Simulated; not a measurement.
# Metal on semiconductor: SiC/ZrB2, part 2 of 6

Aim: where the metal's Fermi level sits in the semiconductor's gap in SiC/ZrB2, and what the stack passes. The semiconductor is SiC zinc blende(111), undoped, with its far face capped by hydrogen, and the metal is ZrB2 AlB2(0001), in direct contact. After relaxation the nearest pair at the metal is B–Si at 2.66 Å, at a slant, too long for a bond. The common net has a side of 3.097 Å, which strains the semiconductor by +0.0 % and the metal by -2.6 %, against typed lattice constants near PBE's. The first steps treat the bulk crystals alone.

PBE DFT, plane waves, PAW files (the session's first sound run).

So far. Step 2 (The strained electrode, 6 atoms, electrode SiC zinc …): Little changed from the start: no atom moved by 0.005 Å and no cell edge by 0.1 %.

## Step 3: Layer spacing of the electrode, 3 atoms, electrode ZrB2 AlB2(0001)

System of this step: ZrB2. Symmetry: P6/mmm, No. 191, hexagonal system. Conventional cell: a = 3.097 Å, b = 3.097 Å, c = 3.615 Å, α = 90.00°, β = 90.00°, γ = 120.00°. Zr has 12 B at 2.54 Å nearest. Nearest to B lie 3 B at 1.79 Å and 6 Zr at 2.54 Å. Farther neighbours are not listed.

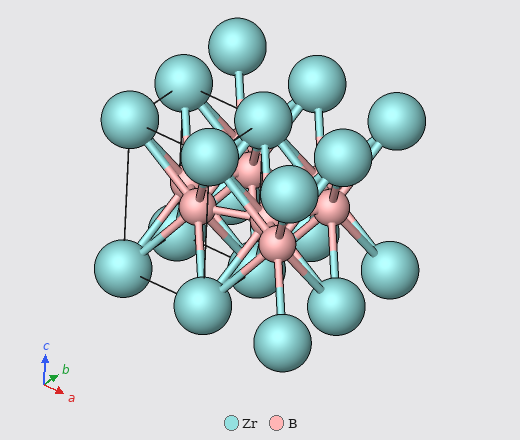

The cell of this step (zirconium light teal, boron pink). 2×2×1 cells are drawn. Some periodic images of atoms are drawn too.

The electrode is held to the junction's net and relaxed along the normal; its spacing is used for the ideal lead layers.

input.yaml

```yaml
crystal:
  lattice:
    - [3.097, 0.0, 0.0]
    - [-1.5485, 2.6820806755, 0.0]
    - [0.0, 0.0, 3.6148600629]
  atoms:
    - { symbol: Zr, position: [0.0, 0.0, 0.0] }
    - { symbol: B, position: [0.3333333333, 0.6666666667, 0.5] }
    - { symbol: B, position: [0.6666666667, 0.3333333333, 0.5] }
kpoints:
  mp_grid: { grid: [12, 12, 9] }
scf:
  occupations: { method: fermi_dirac, width: 0.1 }
  max_iter: 150
hamiltonian:
  xc: pbe
relax:
  f_tol: 0.01
  max_steps: 40
  cell: { fix: [a, b, angles] }
```

On the command line:

```bash
> dft run input.yaml --threads 4 --pin off --max-ram 12288MiB --backend cpu --events-out ev --progress --plain --runs-dir out
```

Numbers of over 12 decimals in the logs are rounded to 6 here.

What it wrote:

```text
[...]
Crystal: 3 atoms, lattice volume = 30.026 Å³
Basis set: ecut = 420 eV, 565 PW (Γ), exchange–correlation on 48×48×50 points (8 copies of the dense FFT grid, shifted against one another)
Bands: 13, of which v1, the nominal top of the filled ones, is band 9 counted from 1 (8 counted from 0)
Symmetry: 24 space group operations
[...]
k-points: 95 of 1296
[...]
SCF iter   1: F=—  HF=-4498.665195 eV  |F-HF|=—  |Δ(HF+E_count)|=         —  Δρ=1.19e-3  dr2=1.95e-4  ethr=1.77e-3  ⟨swp⟩=4.8  Hψ=6043  notcnv=0
[...]
SCF iter   6: F=-4498.665201 eV  HF=-4498.665201 eV  |F-HF|=3.34e-9  |Δ(HF+E_count)|=   8.29e-9  Δρ=4.64e-6  dr2=4.42e-9  ethr=1.91e-10  ⟨swp⟩=1.5  Hψ=3843  notcnv=0
SCF 1 converged in 6 iterations: F = -4498.665201 eV  dr2 = 4.42e-9
[...]
relax step   1: F+E_penalty+E_count = -4498.66520131 eV  Δ(F+E_penalty+E_count) = +0.000e0 eV  max|allowed force component| = 8.635e-17 eV/Å  Δτ_max = 0.0000 Å  P = +7.610 GPa  Ω = 30.026 Å³  fix = [a, b, alpha, beta, gamma]  reactions: a +13.022, b +13.022 GPa  (6 SCF iters, dr2 threshold 1.00e-7 eV, accepted)
Crystal: 3 atoms, lattice volume = 29.646 Å³
Basis set: ecut = 420 eV, 563 PW (Γ), exchange–correlation on 48×48×50 points (8 copies of the dense FFT grid, shifted against one another)
[...]
SCF iter   6: F=-4498.666447 eV  HF=-4498.666447 eV  |F-HF|=4.55e-12  |Δ(HF+E_count)|=  9.09e-12  Δρ=2.34e-7  dr2=1.29e-11  ethr=1.59e-12  ⟨swp⟩=1.0  Hψ=3655  notcnv=0
SCF 2 converged in 6 iterations: F = -4498.666447 eV  dr2 = 1.29e-11
relax step   2: F+E_penalty+E_count = -4498.66644748 eV  Δ(F+E_penalty+E_count) = -1.246e-3 eV  max|allowed force component| = 4.071e-16 eV/Å  Δτ_max = 0.0000 Å  P = +10.800 GPa  Ω = 29.646 Å³  energy of the carried Pulay correction = +5.106e-4 eV  fix = [a, b, alpha, beta, gamma]  reactions: a +14.864, b +14.864 GPa  (6 SCF iters, dr2 threshold 3.00e-7 eV, accepted)
Crystal: 3 atoms, lattice volume = 29.819 Å³
[...]
SCF iter   6: F=-4498.667614 eV  HF=-4498.667614 eV  |F-HF|=9.09e-13  |Δ(HF+E_count)|=  1.36e-11  Δρ=1.09e-7  dr2=3.21e-12  ethr=1.00e-12  ⟨swp⟩=1.0  Hψ=2907  notcnv=0
SCF 3 converged in 6 iterations: F = -4498.667614 eV  dr2 = 3.21e-12
relax step   3: F+E_penalty+E_count = -4498.66761437 eV  Δ(F+E_penalty+E_count) = -1.167e-3 eV  max|allowed force component| = 6.723e-16 eV/Å  Δτ_max = 0.0000 Å  P = +9.321 GPa  Ω = 29.819 Å³  energy of the carried Pulay correction = +2.780e-4 eV  fix = [a, b, alpha, beta, gamma]  reactions: a +14.010, b +14.010 GPa  (6 SCF iters, dr2 threshold 3.00e-7 eV, accepted)
[...]
relax step   4: F+E_penalty+E_count = -4498.66762000 eV  Δ(F+E_penalty+E_count) = -5.626e-6 eV  max|allowed force component| = 2.837e-16 eV/Å  Δτ_max = 0.0000 Å  P = +9.352 GPa  Ω = 29.815 Å³  energy of the carried Pulay correction = +2.829e-4 eV  fix = [a, b, alpha, beta, gamma]  reactions: a +14.028, b +14.028 GPa  (6 SCF iters, dr2 threshold 8.47e-9 eV, accepted)
Basis set: ecut = 420 eV, 563 PW (Γ), exchange–correlation on 48×48×48 points (8 copies of the dense FFT grid, shifted against one another)
[...]
SCF iter   8: F=-4498.667361 eV  HF=-4498.667361 eV  |F-HF|=2.73e-12  |Δ(HF+E_count)|=  1.82e-12  Δρ=2.70e-10  dr2=2.33e-17  ethr=1.00e-12  ⟨swp⟩=2.0  Hψ=3232  notcnv=0
SCF 5 converged in 8 iterations: F = -4498.667361 eV  dr2 = 2.33e-17
relax step   5: F+E_penalty+E_count = -4498.66736117 eV  Δ(F+E_penalty+E_count) = +2.588e-4 eV  max|allowed force component| = 2.529e-16 eV/Å  Δτ_max = 0.0000 Å  P = +9.341 GPa  Ω = 29.815 Å³  fix = [a, b, alpha, beta, gamma]  reactions: a +14.022, b +14.022 GPa  stress off target by 2.06e-2 GPa on what of the cell is left free  SCF on the basis re-selected at this cell (its energy is not comparable with the rows above)  (8 SCF iters)
[...]
SCF converged after 8 iterations
Free energy (F): -4498.667361 eV
[...]
Internal energy: -4498.659411 eV  (E = F + TS)
E sigma→0 (E₀):  -4498.663386 eV
Entropy (-TS):   -0.007950 eV (-2.650 meV/atom)
Fermi energy:    16.317348 eV
[...]
--- Stress (GPa, compression-positive) ---
       14.022337       0.000000      -0.000000
        0.000000      14.022337       0.000000
       -0.000000       0.000000      -0.020563
  P = ⅓ Tr σ = 9.3414 GPa (93.414 kbar)
--- Relaxed structure (4 steps of the walk, 4 accepted, 1 SCFs on fresh bases) ---
[...]
cell:  # Å, volume = 29.8152 Å³
    - [3.097000, 0, 0]
    - [-1.548500, 2.682081, 0]
    - [0, 0, 3.589417]
  atoms:
    - { symbol: Zr, position: [0, 0, 0.0] }
    - { symbol: B, position: [0.333333, 0.666667, 0.500000] }
    - { symbol: B, position: [0.666667, 0.333333, 0.500000] }
```

Wall time 3.4 s (4 threads of Arm Neoverse V1, shared host); peak memory 0.35 GiB; 12 s of CPU time.

Relaxation path:

| step | energy less that of the first step (eV) | largest force component (eV/Å) | pressure (GPa) | volume (Å³) |
| --- | --- | --- | --- | --- |
| 1 | 0.0000 | 0.0000 | 7.61 | 30.03 |
| 2 | -0.0012 | 0.0000 | 10.80 | 29.65 |
| 3 | -0.0024 | 0.0000 | 9.32 | 29.82 |
| 4 | -0.0024 | 0.0000 | 9.35 | 29.82 |
| 5* | -0.0022 | 0.0000 | 9.34 | 29.82 |

Relaxation steps marked * repeat the geometry before them on a plane-wave basis chosen anew for their cell, so energy and pressure can jump there.

The run keeps the 24 symmetry operations that it works with, so distortions that break them were not tested.

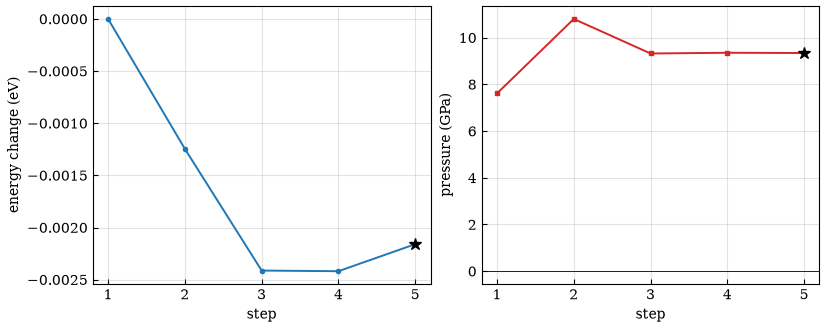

Energy and pressure along the relaxation. Stars mark steps on a basis chosen anew.

| conventional cell, symmetrised | before | after | change |
| --- | --- | --- | --- |
| a (Å) | 3.097 | 3.097 | -0.0 % |
| b (Å) | 3.097 | 3.097 | -0.0 % |
| c (Å) | 3.615 | 3.589 | -0.7 % |
| volume (Å³/atom) | 10.01 | 9.94 | -0.7 % |

Final coordinates:

```xyz
3
Lattice="3.0970 0.0000 0.0000 -1.5485 2.6821 0.0000 0.0000 0.0000 3.5894" Properties=species:S:1:pos:R:3 pbc="T T T"
Zr    0.0000    0.0000    0.0000
B     0.0000    1.7881    1.7947
B     1.5485    0.8940    1.7947
```

This step gave:

```
free energy  : -4498.6674 eV
Fermi energy : 16.32 eV
pressure     : 9.341 GPa
```

The cell shrank by 0.7 % in volume.

(Part 2 of 6 ends here.)

[Logs are printed without paths, hosts, clocks, repeated set-up lines and the standing remarks that a program may print on its own settings, such as how far it seeks lower states.]

[Hosts, paths, dates, database ids (printed as entryN), source tags and the programs' standing remarks are cut or masked in the printed files.]
